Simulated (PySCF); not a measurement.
```xyz
5
charge 0, multiplicity 1
Si   -0.0002   -0.0006    0.0628
F     0.0164   -0.0162    1.6650
Cl    1.9157    0.0097   -0.5953
Cl   -0.9709    1.6711   -0.5476
Cl   -0.9610   -1.6640   -0.5849
```

Work out the structure from the coordinates.

Formula SiCl3F. As SMILES it reads `F[Si](Cl)(Cl)Cl`. This geometry has C3v symmetry. Coordination: 1 Si tetrahedral.

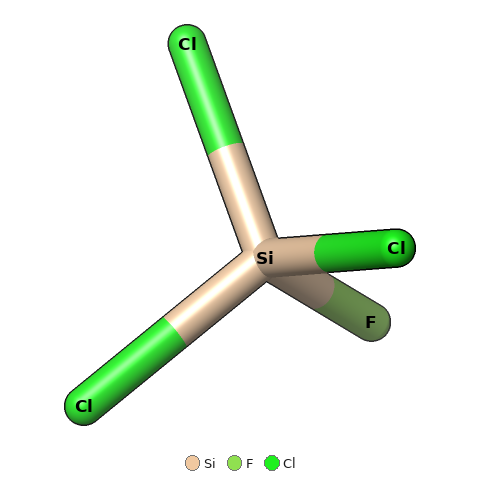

Figure made from data computed with PySCF.

Time and hardware: the B3LYP/pcJ-1 indirect spin-spin coupling run behind this (5 atoms in its input) took 7.9 s (wall time) on one thread (processor not recorded).
